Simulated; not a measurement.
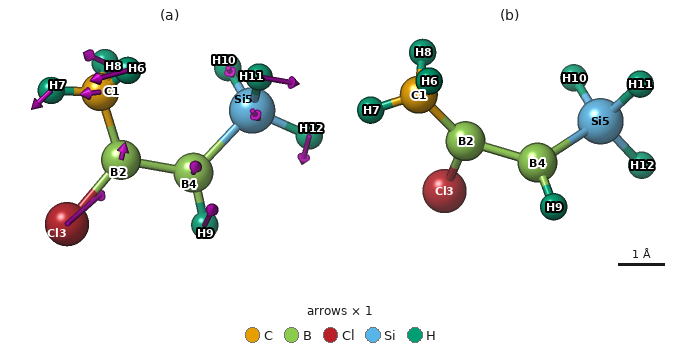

The structure of CH$_{7}$B$_{2}$ClSi (coarse preliminary run) before (left) and after (right) a relaxation, at one scale. The purple arrows give the displacements, at their true length.

The picture is a ball-and-stick view, seen at a tilt.

The start comes from a force field.

Level of theory: RKS PBE-D4/def2-SVP.

Input file:
```yaml
crystal:
  periodic: [false, false, false]
  atoms:
    - {symbol: C, position_ang: [0.180600, 0.517100, 1.656800]}
    - {symbol: B, position_ang: [-0.656000, -0.637600, 0.950300]}
    - {symbol: Cl, position_ang: [-1.722200, -1.763700, 1.960700]}
    - {symbol: B, position_ang: [-0.482000, -0.878900, -0.692800]}
    - {symbol: Si, position_ang: [0.518300, 0.252800, -1.848100]}
    - {symbol: H, position_ang: [1.221400, 0.460300, 1.468500]}
    - {symbol: H, position_ang: [-0.035700, 0.561600, 2.741200]}
    - {symbol: H, position_ang: [-0.169600, 1.545000, 1.211000]}
    - {symbol: H, position_ang: [-1.147200, -1.770600, -1.130800]}
    - {symbol: H, position_ang: [0.026900, 1.643100, -1.703900]}
    - {symbol: H, position_ang: [1.909000, 0.206600, -1.372100]}
    - {symbol: H, position_ang: [0.433600, -0.190900, -3.206700]}
basis:
  gaussian: {orbitals: def2-SVP}
hamiltonian: {xc: pbe, dispersion: d4}
relax: {f_tol: 0.03, max_steps: 200}
```

Command:
```bash
dft run in.yaml --threads 4 --pin off --events-out ev --progress --plain --max-ram 10444MiB
```

What changed between the two?

Answer. The energy falls by 0.980 eV in 22 geometry steps. Largest force component: 3.2 eV/Å at the start, 0.025 eV/Å at the end. The largest move after the best rigid fit is that of Cl3, 1.91 Å. Largest moves by element: Cl 1.91 Å, H 1.49 Å, B 0.60 Å, C 0.54 Å, Si 0.42 Å. Among the contacts that change: Cl3–B4 3.060 → 2.579 Å, B4–Si5 1.902 → 2.021 Å, Si5–H12 1.432 → 1.508 Å, C1–H8 1.174 → 1.116 Å. Among the angles between lasting bonds that change: Cl3–B2–B4 120.6° → 96.1°, C1–B2–B4 119.1° → 143.1°, B2–B4–H9 114.2° → 122.1°. Among other motions, groups turn about B2–B4 by about 85°, B4–Si5 by about 45°, C1–B2 by about 30°. Cost: 22 s on 4 threads of Intel Xeon Platinum 8488C, on a shared host.
